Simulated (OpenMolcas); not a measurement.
BF$_{2}$ (charge +1): single-point calculation

BF$_{2}$, charge +1, computed with HF/ANO-RCC-MB, RHF, DKH2 (OpenMolcas 26.06).

The geometry comes from this level: PBE0-D4/def2-TZVP.

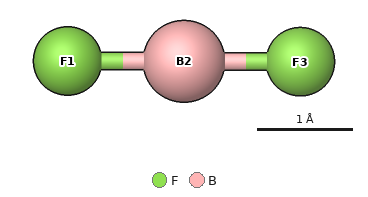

**Figure 1.** The input geometry (ball-and-stick view, seen on its broad side; atoms are numbered from 1 in the order of the input). Bond lengths as drawn: B–F 1.23 Å.

### Results in brief

- outcome: converged
- total energy: −223.248683 hartree
- basis functions: 15
- HOMO: −29.86 eV
- LUMO: −6.84 eV
- hardware: 1 thread of Intel Xeon (Granite Rapids), 64 GiB of memory available, shared host
- wall time: 1.3 s
- peak memory: 0.37 GiB

### The input
```
&GATEWAY
 COORD
 3
 angstrom
 F        0.329710       1.140520       0.307700
 B        0.000000       0.000000       0.000000
 F       -0.329720      -1.140520      -0.307700
 BASIS = ANO-RCC-MB
 GROUP = NoSym

&SEWARD

&SCF
 CHARGE = 1
 PRORBITALS = 1 2

&LOCALISATION
 OCCUPIED
 FREEZE
 PIPEK-MEZEY

&LOCALISATION
 FILEORB = $Project.LocOrb
 VIRTUAL
 PIPEK-MEZEY
```

Launched with:
```bash
export MOLCAS_MEM=1860
pymolcas step1.input > step1.log
```

### Log
```
--- Start Module: gateway ---

                                              &GATEWAY

                       available to each process: 1.9 GB of memory, 1 thread

++    Symmetry information:
      ---------------------

                    Character Table for C1

                             E
                    a        1  x, y, xy, Rz, z, xz, Ry, yz, Rx, I
--

++    Basis set information:
      ----------------------

      Basis set label: F.ANO-RCC...2S1P.

      Electronic valence basis set:
      ------------------
      Associated Effective Charge   9.000000 au
      Associated Actual Charge      9.000000 au
      Nuclear Model: Point charge

      Shell  nPrim  nBasis  Cartesian Spherical Contaminant
         s      14       2        X
         p       9       1        X

      Basis set label: B.ANO-RCC...2S1P.

      Electronic valence basis set:
      ------------------
      Associated Effective Charge   5.000000 au
      Associated Actual Charge      5.000000 au
      Nuclear Model: Point charge

      Shell  nPrim  nBasis  Cartesian Spherical Contaminant
         s      14       2        X
         p       9       1        X

      Basis set label: F.ANO-RCC...2S1P.

      Electronic valence basis set:
      ------------------
      Associated Effective Charge   9.000000 au
      Associated Actual Charge      9.000000 au
      Nuclear Model: Point charge

      Shell  nPrim  nBasis  Cartesian Spherical Contaminant
         s      14       2        X
         p       9       1        X
--

++    Molecular structure info:
      -------------------------

                    ************************************************
                    **** Cartesian Coordinates / bohr, angstrom ****
                    ************************************************

     Center  Label                x              y              z                     x              y              z
        1      F1               0.623062       2.155270       0.581469              0.329710       1.140520       0.307700
        2      B2               0.000000       0.000000       0.000000              0.000000       0.000000       0.000000
        3      F3              -0.623080      -2.155270      -0.581469             -0.329720      -1.140520      -0.307700

                    ***************************************
                    *    InterNuclear Distances / bohr    *
                    ***************************************

               1 F1            2 B2            3 F3
    1 F1       0.000000
    2 B2       2.317650        0.000000
    3 F3       4.635305        2.317655        0.000000

                    *******************************************
                    *    InterNuclear Distances / angstrom    *
                    *******************************************

               1 F1            2 B2            3 F3
    1 F1       0.000000
    2 B2       1.226448        0.000000
    3 F3       2.452898        1.226450        0.000000

                    **************************************
                    *    Valence Bond Angles / degree    *
                    **************************************
                          Atom centers                 Phi
                      1 F1       2 B2       3 F3       180.00
--

            Nuclear Potential Energy             56.30696927 au

--- Stop Module: gateway /rc=_RC_ALL_IS_WELL_ ---

--- Start Module: seward ---

                                              &SEWARD

                       available to each process: 1.9 GB of memory, 1 thread

               SEWARD will generate:
                  Multipole Moment integrals up to order  2
                  Kinetic Energy integrals
                  Nuclear Attraction integrals (point charge)
                  One-Electron Hamiltonian integrals
                  Velocity integrals
                  Relativistic Douglas-Kroll-Hess integrals:
                    - Parametrization         : EXP
                    - DKH order of Hamiltonian: 2
                    - DKH order of Properties : 0
                         - multipole moment operators
                         - electric potential operators
                         - contact operators
                  Orbital angular momentum around ( -0.0000   0.0000   0.0000 )
                  Velocity quadrupole around ( -0.0000   0.0000   0.0000 )
                  Atomic mean-field integrals
                  Two-Electron Repulsion integrals

                   Integrals are discarded if absolute value <: 1.00E-14
                   Integral cutoff threshold is set to       <: 1.00E-16

            Nuclear Potential Energy             56.30696927 au

      Basis set specifications :
      Symmetry species         a
      Basis functions           15

--- Stop Module: seward /rc=_RC_ALL_IS_WELL_ ---

--- Start Module: scf ---

                                                &SCF

                       available to each process: 1.9 GB of memory, 1 thread

++    Input section:
      --------------

      Header of the integral files:

      Cartesian coordinates in angstrom:
      -----------------------------------------------------
      No.  Label        X            Y            Z
      -----------------------------------------------------
       1   F1         0.32971000   1.14052000   0.30770000
       2   B2         0.00000000   0.00000000   0.00000000
       3   F3        -0.32972000  -1.14052000  -0.30770000
      -----------------------------------------------------
      Nuclear repulsion energy =   56.30696927
--

++    Orbital specifications:
      -----------------------

      Symmetry species               1
                                     a
      Frozen orbitals                0
      Aufbau                        11
      Start temperature = 0.500
      End temperature   = 0.010
      Temperature Factor= 0.460
      Deleted orbitals               0
      Total number of orbitals      15
      Number of basis functions     15
--

      Molecular charge                           1.000

++    Optimization specifications:
      ----------------------------

      SCF Algorithm: Conventional
      Minimized density differences are used
      Number of density matrices in core                 5
      Maximum number of NDDO SCF iterations            400
      Maximum number of HF SCF iterations              400
      Threshold for SCF energy change             1.00E-09
      Threshold for density matrix                1.00E-04
      Threshold for Fock matrix                   1.50E-04
      Threshold for linear dependence             1.00E-09
      Threshold at which DIIS is turned on        1.50E-01
      Maximum depth in the DIIS procedure                5
      Maximum depth in the BFGS Hessian update          30
      Threshold at which QNR/C2DIIS is turned on  7.50E-02
      Threshold for Norm(delta) (QNR/C2DIIS)      1.00E-03
      All orbitals punched on: SCFORB
--

      Input vectors read from INPORB
      Orbital file label: *Guess orbitals

++ Convergence information
                                   SCF        iterations: Energy and convergence statistics

Iter     Tot. SCF        One-elec.       Two-elec.     Energy      Max Dij or  Max Fij      DNorm      TNorm      AccCon     Time
         Energy          Energy          Energy        Change      Delta Norm                                                in Sec.
   1  -219.194924263  -404.714663637   129.212770101   0.00E+00    1.51E-01*   3.08E-01*    7.73E+00   4.59E+01   None         0.
   2  -222.243460910  -413.664848766   135.114418583  -3.05E+00*   2.86E-01*   1.55E-01*    3.59E+00   4.68E+01   EDIIS        0.
   3  -223.042966105  -412.428103687   133.078168308  -8.00E-01*   3.35E-02*   2.67E-02*    1.87E+00   4.65E+01   EDIIS        0.
   4  -223.246792577  -412.633234490   133.079472639  -2.04E-01*   2.43E-02*   1.43E-02*    1.58E-01   4.65E+01   EDIIS        0.
   5  -223.248594660  -412.414331071   132.858767137  -1.80E-03*   8.87E-03*   4.46E-03*    5.95E-02   4.64E+01   EDIIS        0.
   6  -223.248671792  -412.478308184   132.922667119  -7.71E-05*   3.07E-03*   1.60E-03*    2.13E-02   4.65E+01   EDIIS        0.

       Fermi aufbau procedure completed!
      nOcc=   11

   7  -223.248681286  -412.465620181   132.909969622  -9.49E-06*   1.12E-03*   4.94E-04*    2.59E-03   4.65E+01   c2DIIS       0.
   8  -223.248682830  -412.471150651   132.915498547  -1.54E-06*   2.55E-04    2.34E-04*    9.92E-05   4.65E+01   QNRc2DIIS    0.
   9  -223.248683023  -412.469813863   132.914161567  -1.93E-07*   1.74E-04    5.86E-05     1.24E-05   4.65E+01   QNRc2DIIS    0.
  10  -223.248683062  -412.470353455   132.914701119  -3.95E-08*   9.10E-06    4.83E-06     2.13E-03   4.65E+01   QNRc2DIIS    0.
  11  -223.248683062  -412.470422820   132.914770484  -1.27E-10    1.29E-07    1.02E-07     2.09E-04   4.65E+01   QNRc2DIIS    0.

       Convergence after  11 Iterations
--

 *****************************************************************************************************************************
 *                                             SCF/KS-DFT Program, Final results                                             *
 *                                                       Final Results                                                       *
 *****************************************************************************************************************************

::    Total SCF energy                               -223.2486830624
      One-electron energy                            -412.4704228204
      Two-electron energy                             132.9147704843
      Nuclear repulsion energy                         56.3069692737
      Kinetic energy (interpolated)                   224.3693207214
      Virial theorem                                    0.9950053882
      Total spin, S(S+1)                                0.0000000000
      Total spin, S                                     0.0000000000
      Max non-diagonal density matrix element           0.0000001683
      Max non-diagonal Fock matrix element              0.0000000285

      All orbitals with orbital energies smaller than  E(LUMO)+0.5 are printed

++    Molecular orbitals:
      -------------------

      Title: SCF orbitals

      Molecular orbitals for symmetry species 1: a

      Basis set list:
        1 F1     1s                  9 B2     2py
        2 F1     2s                 10 B2     2pz
        3 F1     2px                11 F3     1s
        4 F1     2py                12 F3     2s
        5 F1     2pz                13 F3     2px
        6 B2     1s                 14 F3     2py
        7 B2     2s                 15 F3     2pz
        8 B2     2px

  Index Energy  Occupation Coefficients ...

    1  -26.8137    2.0000          1 F1     1s     (-0.726),    11 F3     1s     ( 0.688),

    2  -26.8136    2.0000          1 F1     1s     ( 0.688),    11 F3     1s     ( 0.726),

    3   -8.4985    2.0000          6 B2     1s     ( 0.999),

    4   -2.1360    2.0000          2 F1     2s     ( 0.649),    12 F3     2s     ( 0.643),

    5   -2.1358    2.0000          2 F1     2s     (-0.612),    12 F3     2s     ( 0.618),

    6   -1.2206    2.0000          2 F1     2s     (-0.298),     4 F1     2py    (-0.538),    12 F3     2s     (-0.298),    14 F3     2py    ( 0.538),

    7   -1.1965    2.0000          2 F1     2s     ( 0.318),     4 F1     2py    ( 0.579),     9 B2     2py    (-0.296),    12 F3     2s     (-0.318),
                                  14 F3     2py    ( 0.579),

    8   -1.1557    2.0000          5 F1     2pz    ( 0.595),    15 F3     2pz    ( 0.595),

    9   -1.1557    2.0000          3 F1     2px    ( 0.594),    13 F3     2px    ( 0.594),

   10   -1.0972    2.0000          5 F1     2pz    (-0.677),    15 F3     2pz    ( 0.677),

   11   -1.0972    2.0000          3 F1     2px    (-0.682),    13 F3     2px    ( 0.682),

   12   -0.2512    0.0000          8 B2     2px    ( 1.031),

   13   -0.2512    0.0000         10 B2     2pz    ( 1.033),

   14   -0.1760    0.0000          7 B2     2s     (-1.314),

--

++    Molecular charges:
      ------------------

      Mulliken charges per centre and basis function type
      ---------------------------------------------------

                F1      B2      F3
      1s       2.0002  2.0017  2.0002
      2s       1.9455  0.3232  1.9455
      2px      1.8483  0.2878  1.8483
      2pz      1.8498  0.2868  1.8498
      2py      1.7186  0.3757  1.7186
      Total    9.3624  3.2752  9.3624

      N-E     -0.3624  1.7248 -0.3624

      Total electronic charge=   22.000000

      Total            charge=    1.000000
--

++    Static properties:
      ------------------

      LoProp Charges per center

                   F1       B2       F3
      Nuclear      9.0000   5.0000   9.0000
      Electronic  -9.0989  -3.8023  -9.0989

      Total       -0.0989   1.1977  -0.0989
--

++    Natural Bond Order analysis
      ---------------------------
      Based on LoProp computed density
      -------------------------------------------------------------------------------------
      Atom A       Atom B       Bond Order
      -------------------------------------------------------------------------------------
      NBO located      0.999 non-bonded electrons on atom F1
      NBO located      0.989 non-bonded electrons on atom F1
      NBO located      0.978 non-bonded electrons on atom F1
      NBO located      0.984 non-bonded electrons on atom B2
      NBO located      0.999 non-bonded electrons on atom F3
      NBO located      0.989 non-bonded electrons on atom F3
      NBO located      0.978 non-bonded electrons on atom F3
      The remaining    4.690 electrons are to be considered as diffuse
--

++    Molecular properties:
      ---------------------

      Charge (e):
                      =    1.0000
      Dipole Moment (debye):
      Origin of the operator (angstrom)=   -0.0000    0.0000    0.0000
                   X=  3.5886E-05               Y= -1.8953E-06               Z= -5.1134E-07           Total=  3.5940E-05
      Center of Charge (angstrom)
                     X=    0.00000359               Y=   -0.00000039               Z=   -0.00000011
      Quadrupole Moment (debye*angstrom):
      Origin of the operator (angstrom)=   -0.0000    0.0000    0.0000
                  XX= -1.3749E+01              XY= -1.0672E+00              XZ= -2.8791E-01              YY= -1.7132E+01
                  YZ= -9.9590E-01              ZZ= -1.3709E+01
      In traceless form (debye*angstrom)
                  XX=  1.6715E+00              XY= -1.6007E+00              XZ= -4.3186E-01              YY= -3.4028E+00
                  YZ= -1.4939E+00              ZZ=  1.7313E+00
--

--- Stop Module: scf /rc=_RC_ALL_IS_WELL_ ---

--- Start Module: localisation ---

                                           &LOCALISATION

                       available to each process: 1.9 GB of memory, 1 thread

 Header from vector file:

* SCF orbitals

 Pipek-Mezey localisation
 Convergence threshold:   1.0000E-06 (functional)
 Convergence threshold:   1.0000E-02 (gradient)
 Screening threshold  :   1.0000E-10 (orbital rotations)
 Frozen orbitals      :      3
 Orbitals to localise :      8

 CPU  time for localisation procedure:      0.00 seconds

++    Molecular orbitals:
      -------------------

      Title: Final localised MO's

      Molecular orbitals for symmetry species 1: a

      Basis set list:
        1 F1     1s                  9 B2     2py
        2 F1     2s                 10 B2     2pz
        3 F1     2px                11 F3     1s
        4 F1     2py                12 F3     2s
        5 F1     2pz                13 F3     2px
        6 B2     1s                 14 F3     2py
        7 B2     2s                 15 F3     2pz
        8 B2     2px

  Index Energy  Occupation Coefficients ...

    1  -26.8140    2.0000          1 F1     1s     (-0.726),    11 F3     1s     ( 0.688),

    2  -26.8140    2.0000          1 F1     1s     ( 0.688),    11 F3     1s     ( 0.726),

    3   -8.4985    2.0000          6 B2     1s     ( 0.999),

    4    0.0000    2.0000          2 F1     2s     (-0.939),

    5    0.0000    2.0000         12 F3     2s     (-0.939),

    6    0.0000    2.0000          4 F1     2py    (-0.696),

    7    0.0000    2.0000         14 F3     2py    ( 0.696),

    8    0.0000    2.0000          5 F1     2pz    (-0.910),

    9    0.0000    2.0000          3 F1     2px    (-0.906),

   10    0.0000    2.0000         15 F3     2pz    ( 0.909),

   11    0.0000    2.0000         13 F3     2px    ( 0.906),

   12   -0.2512    0.0000          8 B2     2px    ( 1.031),

   13   -0.2512    0.0000         10 B2     2pz    ( 1.033),

   14   -0.1760    0.0000          7 B2     2s     (-1.314),

   15    0.3910    0.0000          2 F1     2s     (-0.788),     9 B2     2py    ( 1.386),    12 F3     2s     ( 0.788),

--

--- Stop Module: localisation /rc=_RC_ALL_IS_WELL_ ---

--- Start Module: localisation ---

                                           &LOCALISATION

                       available to each process: 1.9 GB of memory, 1 thread

 Header from vector file:

*Localised orbitals

 Pipek-Mezey localisation
 Convergence threshold:   1.0000E-06 (functional)
 Convergence threshold:   1.0000E-02 (gradient)
 Screening threshold  :   1.0000E-10 (orbital rotations)
 Frozen orbitals      :     11
 Orbitals to localise :      4

 CPU  time for localisation procedure:      0.00 seconds

++    Molecular orbitals:
      -------------------

      Title: Final localised MO's

      Molecular orbitals for symmetry species 1: a

      Basis set list:
        1 F1     1s                  9 B2     2py
        2 F1     2s                 10 B2     2pz
        3 F1     2px                11 F3     1s
        4 F1     2py                12 F3     2s
        5 F1     2pz                13 F3     2px
        6 B2     1s                 14 F3     2py
        7 B2     2s                 15 F3     2pz
        8 B2     2px

  Index Energy  Occupation Coefficients ...

    1  -26.8140    2.0000          1 F1     1s     (-0.726),    11 F3     1s     ( 0.688),

    2  -26.8140    2.0000          1 F1     1s     ( 0.688),    11 F3     1s     ( 0.726),

    3   -8.4985    2.0000          6 B2     1s     ( 0.999),

    4    0.0000    2.0000          2 F1     2s     (-0.939),

    5    0.0000    2.0000         12 F3     2s     (-0.939),

    6    0.0000    2.0000          4 F1     2py    (-0.696),

    7    0.0000    2.0000         14 F3     2py    ( 0.696),

    8    0.0000    2.0000          5 F1     2pz    (-0.910),

    9    0.0000    2.0000          3 F1     2px    (-0.906),

   10    0.0000    2.0000         15 F3     2pz    ( 0.909),

   11    0.0000    2.0000         13 F3     2px    ( 0.906),

   12    0.0000    0.0000          8 B2     2px    ( 1.031),

   13    0.0000    0.0000         10 B2     2pz    (-1.033),

   14    0.0000    0.0000          7 B2     2s     (-1.314),

   15    0.0000    0.0000          2 F1     2s     ( 0.788),     9 B2     2py    (-1.386),    12 F3     2s     (-0.788),

--

--- Stop Module: localisation /rc=_RC_ALL_IS_WELL_ ---

.##################.
.# Happy landing! #.
.##################.

    Timing: Wall=1.17 User=0.85 System=0.30
```

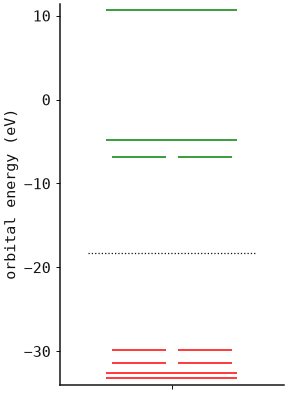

**Figure 2.** Orbital energies near the frontier; the dotted line parts filled from empty levels, and levels within 0.02 eV of each other stand side by side. Highest filled −29.86 eV, lowest empty −6.83 eV, 23.03 eV apart.

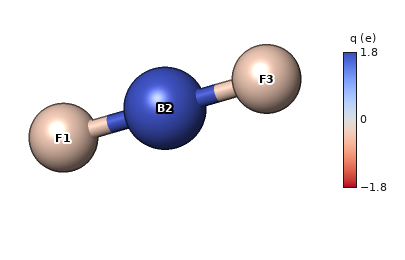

**Figure 3.** Mulliken charges, as the colour of each atom (ball-and-stick view, seen at a tilt; atoms are numbered from 1 in the order of the input). By element: F −0.36 and B +1.72 e.
